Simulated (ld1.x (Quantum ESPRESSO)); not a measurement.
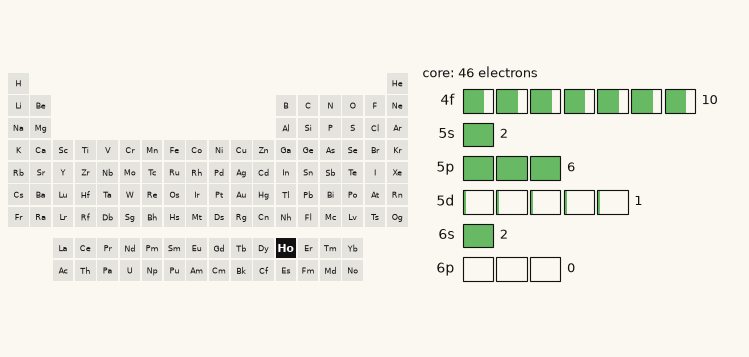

Left, the place of holmium in the periodic table; right, the valence shells of the reference configuration: a box for each of the 2l + 1 orbitals, shaded by the share of the shell that is filled, with the electron count at the right.

**Ho: pseudopotential generation (part 1 of 2)**

System: holmium (Ho, Z = 67), core [Kr] 4d10, reference valence 4f10 5s2 5p6 5d1 6s2 6p0, valence charge 21.
Method: TM semilocal potential, PBE, scalar-relativistic, made with ld1.x (Quantum ESPRESSO) 7.5.

**Input file**
```
 &input
   title='Ho', zed=67., rel=1, dft='PBE', iswitch=3,
   config='[Xe] 4f10 5d1 6s2 6p0',
   nld=4, rlderiv=2.45, eminld=-6.0, emaxld=5.0, deld=0.02
 /
 &inputp
   pseudotype=1, tm=.true., lloc=0,
   nlcc=.true., rcore=0.60,
   file_pseudopw='Ho.pp', file_wfcaegen='ae.wfc', file_wfcncgen='nc.wfc'
 /
4
5P  2  1   6.00   0.00  2.25  2.25  0.0
5D  3  2   1.00   0.00  2.15  2.15  0.0
4F  4  3  10.00   0.00  1.00  1.00  0.0
5S  1  0   2.00   0.00  1.90  1.90  0.0
 &test
   configts(1)='4f10 5s2 5p6 5d1 6s2 6p0'
 /
```

**Input of the test run**
```
 &input
   title='Ho', zed=67., rel=1, dft='PBE', iswitch=2,
   config='[Xe] 4f10 5d1 6s2 6p0'
 /
 &test
   file_pseudo='Ho.pp', nconf=8,
   configts(1)='4f10 5s2 5p6 5d1 6s2 6p0',
   configts(2)='4f11 5s2 5p6 5d0 6s2 6p0',
   configts(3)='4f11 5s2 5p6 5d0 6s1 6p0',
   configts(4)='4f11 5s2 5p6 5d0 6s0 6p0',
   configts(5)='4f10 5s2 5p6 5d0 6s0 6p0',
   configts(6)='4f10 5s2 5p6 5d1 6s1 6p0',
   configts(7)='4f10 5s2 5p6 5d0 6s2 6p0',
   configts(8)='4f11 5s2 5p6 5d0 6s0 6p1'
 /
```

Hardware: 1 CPU thread, shared host.

Run as:
```bash
ld1.x < Ho.in > Ho.out
```

**Output**
```
     Program LD1 v.7.5
     --------------------------- All-electron run ----------------------------

     Ho
     scalar relativistic calculation

     atomic number is 67.00
     dft =PBE   lsd =0 sic =0 latt =0  beta=0.20 tr2=1.0E-14
     Exchange-correlation= PBE
                           (   1   4   3   4   0   0   0)
     mesh =1265 r(mesh) =  99.01857 a.u. xmin = -7.00 dx = 0.01250
     1 Ry =  13.60569312 eV, c = 137.03599908

     n l     nl                  e(Ry)          e(Ha)          e(eV)
     1 0     1S 1( 2.00)     -4079.7304     -2039.8652    -55507.5593
     2 0     2S 1( 2.00)      -682.8328      -341.4164     -9290.4134
     2 1     2P 1( 6.00)      -604.9289      -302.4644     -8230.4766
     3 0     3S 1( 2.00)      -152.9671       -76.4836     -2081.2237
     3 1     3P 1( 6.00)      -129.1660       -64.5830     -1757.3929
     4 0     4S 1( 2.00)       -30.6541       -15.3270      -417.0697
     4 1     4P 1( 6.00)       -22.8133       -11.4067      -310.3913
     3 2     3D 1(10.00)       -98.9853       -49.4927     -1346.7642
     5 0     5S 1( 2.00)        -3.9990        -1.9995       -54.4088
     5 1     5P 1( 6.00)        -2.1413        -1.0706       -29.1337
     4 2     4D 1(10.00)       -12.2248        -6.1124      -166.3266
     4 3     4F 1(10.00)        -0.6878        -0.3439        -9.3576
     5 2     5D 1( 1.00)        -0.1616        -0.0808        -2.1989
     6 0     6S 1( 2.00)        -0.3188        -0.1594        -4.3375
     6 1     6P 1( 0.00)        -0.0979        -0.0490        -1.3323

     final scf error:  6.5E-15 reached in  26 iterations

     Etot =  -25232.365668 Ry,  -12616.182834 Ha, -343303.824040 eV

     Ekin =   27292.049690 Ry,   13646.024845 Ha,  371327.252785 eV
     Encl =  -61808.566563 Ry,  -30904.283282 Ha, -840948.389033 eV
     Eh   =    9823.892447 Ry,    4911.946224 Ha,  133660.865908 eV
     Exc  =    -539.741242 Ry,    -269.870621 Ha,   -7343.553700 eV

     normalization and overlap integrals

     s(1S/1S) =  1.000000  <r> =   0.0207  <r2> =    0.0006  r(max) =   0.0132
     s(2S/2S) =  1.000000  <r> =   0.0881  <r2> =    0.0092  r(max) =   0.0749
     s(2P/2P) =  1.000000  <r> =   0.0781  <r2> =    0.0074  r(max) =   0.0605
     s(3S/3S) =  1.000000  <r> =   0.2299  <r2> =    0.0604  r(max) =   0.2113
     s(3P/3P) =  1.000000  <r> =   0.2289  <r2> =    0.0607  r(max) =   0.2086
     s(4S/4S) =  1.000000  <r> =   0.5183  <r2> =    0.3032  r(max) =   0.4821
     s(4P/4P) =  1.000000  <r> =   0.5493  <r2> =    0.3432  r(max) =   0.5068
     s(3D/3D) =  1.000000  <r> =   0.2079  <r2> =    0.0507  r(max) =   0.1687
     s(5S/5S) =  1.000000  <r> =   1.2584  <r2> =    1.7826  r(max) =   1.1278
     s(5P/5P) =  1.000000  <r> =   1.4840  <r2> =    2.5069  r(max) =   1.2780
     s(4D/4D) =  1.000000  <r> =   0.5944  <r2> =    0.4100  r(max) =   0.5196
     s(4F/4F) =  1.000000  <r> =   0.7963  <r2> =    0.8399  r(max) =   0.5196
     s(5D/5D) =  1.000000  <r> =   2.8611  <r2> =   10.3177  r(max) =   1.9066
     s(6S/6S) =  1.000000  <r> =   3.8367  <r2> =   16.7709  r(max) =   3.2635
     s(6P/6P) =  1.000000  <r> =   5.5284  <r2> =   35.4447  r(max) =   4.4607

     ------------------------ End of All-electron run ------------------------

     --------------------- Generating NC pseudopotential ---------------------

      Generating local pot.: lloc=0, matching radius rcloc =   1.9000

      Computing core charge for nlcc:

       r > 0.60 : true rho core
       r < 0.60 : rho core = a sin(br)/r    a=  89.78  b=   4.03

      Integrated core pseudo-charge :  23.02

      Wfc   5P  rcut= 2.271  Using Troullier-Martins method

      Wfc   5D  rcut= 2.160  Using Troullier-Martins method

      Wfc   4F  rcut= 0.995  Using Troullier-Martins method

     ------------------- End of pseudopotential generation -------------------

     --------------------------- All-electron run ----------------------------

     Ho
     scalar relativistic calculation

     atomic number is 67.00
     dft =PBE   lsd =0 sic =0 latt =0  beta=0.20 tr2=1.0E-14
     Exchange-correlation= PBE
                           (   1   4   3   4   0   0   0)
     mesh =1265 r(mesh) =  99.01857 a.u. xmin = -7.00 dx = 0.01250
     1 Ry =  13.60569312 eV, c = 137.03599908

     n l     nl                  e(Ry)          e(Ha)          e(eV)
     1 0     1S 1( 2.00)     -4079.7304     -2039.8652    -55507.5593
     2 0     2S 1( 2.00)      -682.8328      -341.4164     -9290.4134
     2 1     2P 1( 6.00)      -604.9289      -302.4644     -8230.4766
     3 0     3S 1( 2.00)      -152.9671       -76.4836     -2081.2237
     3 1     3P 1( 6.00)      -129.1660       -64.5830     -1757.3929
     4 0     4S 1( 2.00)       -30.6541       -15.3270      -417.0697
     4 1     4P 1( 6.00)       -22.8133       -11.4067      -310.3913
     3 2     3D 1(10.00)       -98.9853       -49.4927     -1346.7642
     5 0     5S 1( 2.00)        -3.9990        -1.9995       -54.4088
     5 1     5P 1( 6.00)        -2.1413        -1.0706       -29.1337
     4 2     4D 1(10.00)       -12.2248        -6.1124      -166.3266
     4 3     4F 1(10.00)        -0.6878        -0.3439        -9.3576
     5 2     5D 1( 1.00)        -0.1616        -0.0808        -2.1989
     6 0     6S 1( 2.00)        -0.3188        -0.1594        -4.3375
     6 1     6P 1( 0.00)        -0.0979        -0.0490        -1.3323

     final scf error:  6.5E-15 reached in  26 iterations

     Etot =  -25232.365668 Ry,  -12616.182834 Ha, -343303.824040 eV

     Ekin =   27292.049690 Ry,   13646.024845 Ha,  371327.252785 eV
     Encl =  -61808.566563 Ry,  -30904.283282 Ha, -840948.389033 eV
     Eh   =    9823.892447 Ry,    4911.946224 Ha,  133660.865908 eV
     Exc  =    -539.741242 Ry,    -269.870621 Ha,   -7343.553700 eV

     normalization and overlap integrals

     s(1S/1S) =  1.000000  <r> =   0.0207  <r2> =    0.0006  r(max) =   0.0132
     s(2S/2S) =  1.000000  <r> =   0.0881  <r2> =    0.0092  r(max) =   0.0749
     s(2P/2P) =  1.000000  <r> =   0.0781  <r2> =    0.0074  r(max) =   0.0605
     s(3S/3S) =  1.000000  <r> =   0.2299  <r2> =    0.0604  r(max) =   0.2113
     s(3P/3P) =  1.000000  <r> =   0.2289  <r2> =    0.0607  r(max) =   0.2086
     s(4S/4S) =  1.000000  <r> =   0.5183  <r2> =    0.3032  r(max) =   0.4821
     s(4P/4P) =  1.000000  <r> =   0.5493  <r2> =    0.3432  r(max) =   0.5068
     s(3D/3D) =  1.000000  <r> =   0.2079  <r2> =    0.0507  r(max) =   0.1687
     s(5S/5S) =  1.000000  <r> =   1.2584  <r2> =    1.7826  r(max) =   1.1278
     s(5P/5P) =  1.000000  <r> =   1.4840  <r2> =    2.5069  r(max) =   1.2780
     s(4D/4D) =  1.000000  <r> =   0.5944  <r2> =    0.4100  r(max) =   0.5196
     s(4F/4F) =  1.000000  <r> =   0.7963  <r2> =    0.8399  r(max) =   0.5196
     s(5D/5D) =  1.000000  <r> =   2.8611  <r2> =   10.3177  r(max) =   1.9066
     s(6S/6S) =  1.000000  <r> =   3.8367  <r2> =   16.7709  r(max) =   3.2635
     s(6P/6P) =  1.000000  <r> =   5.5284  <r2> =   35.4447  r(max) =   4.4607

     ------------------------ End of All-electron run ------------------------

     Computing logarithmic derivative in   2.46348
     Computing logarithmic derivative in   2.46348
     Computing the partial wave expansion
       no projector for channel:   0
     R is outside the sphere for l=    1 j= 0.00
     R is outside the sphere for l=    2 j= 0.00
     R is outside the sphere for l=    3 j= 0.00

     ---------------------- Testing the pseudopotential ----------------------

     Ho
     scalar relativistic calculation

     atomic number is 67.00   valence charge is 21.00
     dft =PBE   lsd =0 sic =0 latt =0  beta=0.20 tr2=1.0E-14
     mesh =1265 r(mesh) =  99.01857 xmin = -7.00 dx = 0.01250

     n l     nl             e AE (Ry)        e PS (Ry)    De AE-PS (Ry)
     4 3     4F   1(10.00)       -0.68777       -0.68771       -0.00005
     1 0     5S   1( 2.00)       -3.99898       -3.99898       -0.00000
     2 1     5P   1( 6.00)       -2.14129       -2.14129        0.00000
     3 2     5D   1( 1.00)       -0.16162       -0.16162       -0.00000
     2 0     6S   1( 2.00)       -0.31880       -0.37588        0.05707  !
     3 1     6P   1( 0.00)       -0.09792       -0.10350        0.00557  !

     eps = 9.3E-15  iter = 25

     Etot =  -25232.365668 Ry,  -12616.182834 Ha, -343303.824040 eV
     Etotps =  -415.823870 Ry,    -207.911935 Ha,   -5657.571964 eV

     Ekin =     409.237749 Ry,     204.618875 Ha,    5567.963230 eV
     Encl =    -679.355692 Ry,    -339.677846 Ha,   -9243.105072 eV
     Ehrt =     320.376980 Ry,     160.188490 Ha,    4358.950867 eV
     Ecxc =    -121.738124 Ry,     -60.869062 Ha,   -1656.331552 eV
     (Ecc =     -72.228054 Ry,     -36.114027 Ha,    -982.712732 eV)
     Epseu=    -344.344782 Ry,    -172.172391 Ha,   -4685.049437 eV

     ---------------------- End of pseudopotential test ----------------------
```

**Output of the test run (extracts)**
```
     ---------------------- Testing the pseudopotential ----------------------

     Ho
     scalar relativistic calculation

     atomic number is 67.00   valence charge is 21.00
     dft =PBE   lsd =0 sic =0 latt =0  beta=0.20 tr2=1.0E-14
     mesh =1265 r(mesh) =  99.01857 xmin = -7.00 dx = 0.01250

     n l     nl             e AE (Ry)        e PS (Ry)    De AE-PS (Ry)
     4 3     4F   1(10.00)       -0.68777       -0.68771       -0.00005
     1 0     5S   1( 2.00)       -3.99898       -3.99898       -0.00000
     2 1     5P   1( 6.00)       -2.14129       -2.14129        0.00000
     3 2     5D   1( 1.00)       -0.16162       -0.16162       -0.00000
     2 0     6S   1( 2.00)       -0.31880       -0.37588        0.05707  !
     3 1     6P   1( 0.00)       -0.09792       -0.10350        0.00557  !

     eps = 5.6E-15  iter = 34

     Etot =  -25232.365668 Ry,  -12616.182834 Ha, -343303.824040 eV
     Etotps =  -415.823872 Ry,    -207.911936 Ha,   -5657.571998 eV

     Ekin =     409.104502 Ry,     204.552251 Ha,    5566.150314 eV
     Encl =    -679.355695 Ry,    -339.677848 Ha,   -9243.105108 eV
     Ehrt =     320.376981 Ry,     160.188491 Ha,    4358.950893 eV
     Ecxc =    -121.738124 Ry,     -60.869062 Ha,   -1656.331551 eV
     (Ecc =     -72.228054 Ry,     -36.114027 Ha,    -982.712732 eV)
     Epseu=    -344.211537 Ry,    -172.105769 Ha,   -4683.236546 eV

     ---------------------- End of pseudopotential test ----------------------

     ---------------------- Testing the pseudopotential ----------------------

     Ho
     scalar relativistic calculation

     atomic number is 67.00   valence charge is 21.00
     dft =PBE   lsd =0 sic =0 latt =0  beta=0.20 tr2=1.0E-14
     mesh =1265 r(mesh) =  99.01857 xmin = -7.00 dx = 0.01250

     n l     nl             e AE (Ry)        e PS (Ry)    De AE-PS (Ry)
     4 3     4F   1(11.00)       -0.23094       -0.25424        0.02330  !
     1 0     5S   1( 2.00)       -3.70252       -3.71833        0.01581  !
     2 1     5P   1( 6.00)       -1.90109       -1.92211        0.02102  !
     3 2     5D   1( 0.00)       -0.07655       -0.08911        0.01256  !
     2 0     6S   1( 2.00)       -0.27842       -0.32350        0.04508  !
     3 1     6P   1( 0.00)       -0.08425       -0.02528       -0.05898  !

     eps = 5.5E-15  iter = 32

     Etot =  -25232.704068 Ry,  -12616.352034 Ha, -343308.428208 eV
     Etotps =  -416.164338 Ry,    -208.082169 Ha,   -5662.204271 eV
     dEtot_ae =      -0.338400 Ry
     dEtot_ps =      -0.340466 Ry,   Delta E=       0.002066 Ry

     Ekin =     423.367910 Ry,     211.683955 Ha,    5760.213858 eV
     Encl =    -686.361294 Ry,    -343.180647 Ha,   -9338.421139 eV
     Ehrt =     327.048600 Ry,     163.524300 Ha,    4449.722892 eV
     Ecxc =    -122.605780 Ry,     -61.302890 Ha,   -1668.136622 eV
     (Ecc =     -72.228054 Ry,     -36.114027 Ha,    -982.712732 eV)
     Epseu=    -357.613774 Ry,    -178.806887 Ha,   -4865.583260 eV

     ---------------------- End of pseudopotential test ----------------------

     ---------------------- Testing the pseudopotential ----------------------

     Ho
     scalar relativistic calculation

     atomic number is 67.00   valence charge is 21.00
     dft =PBE   lsd =0 sic =0 latt =0  beta=0.20 tr2=1.0E-14
     mesh =1265 r(mesh) =  99.01857 xmin = -7.00 dx = 0.01250

     n l     nl             e AE (Ry)        e PS (Ry)    De AE-PS (Ry)
     4 3     4F   1(11.00)       -0.70925       -0.78223        0.07298  !
     1 0     5S   1( 2.00)       -4.18590       -4.24830        0.06240  !
     2 1     5P   1( 6.00)       -2.38334       -2.44911        0.06577  !
     3 2     5D   1( 0.00)       -0.49731       -0.55304        0.05573  !
     2 0     6S   1( 1.00)       -0.65789       -0.75730        0.09942  !
     3 1     6P   1( 0.00)       -0.40079       -0.12024       -0.28055  !

     eps = 8.9E-15  iter = 27

     Etot =  -25232.240386 Ry,  -12616.120193 Ha, -343302.119493 eV
     Etotps =  -415.629290 Ry,    -207.814645 Ha,   -5654.924576 eV
     dEtot_ae =       0.125282 Ry
     dEtot_ps =       0.194582 Ry,   Delta E=      -0.069300 Ry

     Ekin =     424.322624 Ry,     212.161312 Ha,    5773.203410 eV
     Encl =    -675.259944 Ry,    -337.629972 Ha,   -9187.379572 eV
     Ehrt =     316.305786 Ry,     158.152893 Ha,    4303.559457 eV
     Ecxc =    -122.197138 Ry,     -61.098569 Ha,   -1662.576759 eV
     (Ecc =     -72.228054 Ry,     -36.114027 Ha,    -982.712732 eV)
     Epseu=    -358.800619 Ry,    -179.400309 Ha,   -4881.731111 eV

     ---------------------- End of pseudopotential test ----------------------

     ---------------------- Testing the pseudopotential ----------------------

     Ho
     scalar relativistic calculation

     atomic number is 67.00   valence charge is 21.00
     dft =PBE   lsd =0 sic =0 latt =0  beta=0.20 tr2=1.0E-14
     mesh =1265 r(mesh) =  99.01857 xmin = -7.00 dx = 0.01250

     n l     nl             e AE (Ry)        e PS (Ry)    De AE-PS (Ry)
     4 3     4F   1(11.00)       -1.26996       -1.40008        0.13012  !
     1 0     5S   1( 2.00)       -4.75287       -4.86543        0.11256  !
     2 1     5P   1( 6.00)       -2.94598       -3.05929        0.11331  !
     3 2     5D   1( 0.00)       -0.99377       -1.09548        0.10171  !
     2 0     6S   1( 0.00)       -1.08035       -1.24642        0.16607  !
     3 1     6P   1( 0.00)       -0.75086       -0.41112       -0.33975  !

     eps = 3.1E-15  iter = 17

     Etot =  -25231.372311 Ry,  -12615.686156 Ha, -343290.308738 eV
     Etotps =  -414.631462 Ry,    -207.315731 Ha,   -5641.348437 eV
     dEtot_ae =       0.993356 Ry
     dEtot_ps =       1.192410 Ry,   Delta E=      -0.199053 Ry

     Ekin =     425.768204 Ry,     212.884102 Ha,    5792.871531 eV
     Encl =    -662.280010 Ry,    -331.140005 Ha,   -9010.778573 eV
     Ehrt =     304.305138 Ry,     152.152569 Ha,    4140.282330 eV
     Ecxc =    -121.729498 Ry,     -60.864749 Ha,   -1656.214191 eV
     (Ecc =     -72.228054 Ry,     -36.114027 Ha,    -982.712732 eV)
     Epseu=    -360.695298 Ry,    -180.347649 Ha,   -4907.509534 eV

     ---------------------- End of pseudopotential test ----------------------

     ---------------------- Testing the pseudopotential ----------------------

     Ho
     scalar relativistic calculation

     atomic number is 67.00   valence charge is 21.00
     dft =PBE   lsd =0 sic =0 latt =0  beta=0.20 tr2=1.0E-14
     mesh =1265 r(mesh) =  99.01857 xmin = -7.00 dx = 0.01250

     n l     nl             e AE (Ry)        e PS (Ry)    De AE-PS (Ry)
     4 3     4F   1(10.00)       -2.57904       -2.71615        0.13712  !
     1 0     5S   1( 2.00)       -5.88984       -6.01333        0.12349  !
     2 1     5P   1( 6.00)       -4.00596       -4.12404        0.11808  !
     3 2     5D   1( 0.00)       -1.83203       -1.93730        0.10527  !
     2 0     6S   1( 0.00)       -1.71921       -1.96434        0.24513  !
     3 1     6P   1( 0.00)       -1.29305       -0.75890       -0.53414  !

     eps = 5.2E-15  iter = 19

     Etot =  -25229.464161 Ry,  -12614.732080 Ha, -343264.347028 eV
     Etotps =  -412.591015 Ry,    -206.295508 Ha,   -5613.586738 eV
     dEtot_ae =       2.901507 Ry
     dEtot_ps =       3.232857 Ry,   Delta E=      -0.331350 Ry

     Ekin =     410.355539 Ry,     205.177769 Ha,    5583.171534 eV
     Encl =    -636.435943 Ry,    -318.217972 Ha,   -8659.152133 eV
     Ehrt =     281.504066 Ry,     140.752033 Ha,    3830.057933 eV
     Ecxc =    -120.082475 Ry,     -60.041237 Ha,   -1633.805304 eV
     (Ecc =     -72.228054 Ry,     -36.114027 Ha,    -982.712732 eV)
     Epseu=    -347.932202 Ry,    -173.966101 Ha,   -4733.858769 eV

     ---------------------- End of pseudopotential test ----------------------

     ---------------------- Testing the pseudopotential ----------------------

     Ho
     scalar relativistic calculation

     atomic number is 67.00   valence charge is 21.00
     dft =PBE   lsd =0 sic =0 latt =0  beta=0.20 tr2=1.0E-14
     mesh =1265 r(mesh) =  99.01857 xmin = -7.00 dx = 0.01250

     n l     nl             e AE (Ry)        e PS (Ry)    De AE-PS (Ry)
     4 3     4F   1(10.00)       -1.16614       -1.22737        0.06122  !
     1 0     5S   1( 2.00)       -4.47787       -4.53236        0.05449  !
     2 1     5P   1( 6.00)       -2.61986       -2.67077        0.05091  !
     3 2     5D   1( 1.00)       -0.60243       -0.64479        0.04236  !
     2 0     6S   1( 1.00)       -0.71046       -0.82471        0.11425  !
     3 1     6P   1( 0.00)       -0.43038       -0.16291       -0.26747  !

     eps = 1.7E-15  iter = 22

     Etot =  -25231.855500 Ry,  -12615.927750 Ha, -343296.882852 eV
     Etotps =  -415.229321 Ry,    -207.614661 Ha,   -5649.482722 eV
     dEtot_ae =       0.510168 Ry
     dEtot_ps =       0.594551 Ry,   Delta E=      -0.084383 Ry

     Ekin =     409.924346 Ry,     204.962173 Ha,    5577.304854 eV
     Encl =    -668.221008 Ry,    -334.110504 Ha,   -9091.609968 eV
     Ehrt =     309.517853 Ry,     154.758926 Ha,    4211.204920 eV
     Ecxc =    -121.287605 Ry,     -60.643803 Ha,   -1650.201936 eV
     (Ecc =     -72.228054 Ry,     -36.114027 Ha,    -982.712732 eV)
     Epseu=    -345.162907 Ry,    -172.581454 Ha,   -4696.180593 eV

     ---------------------- End of pseudopotential test ----------------------
```

(Continued in part 2.) Outcome of the run: generated; the Bessel test doesn't meet the 4f level; the pseudo-atom misses its reference levels by up to 0.78 eV (6s, which has no pseudo-wave of its own).

Run time: the run behind this took 2.7 s of wall time on one thread (processor not recorded).
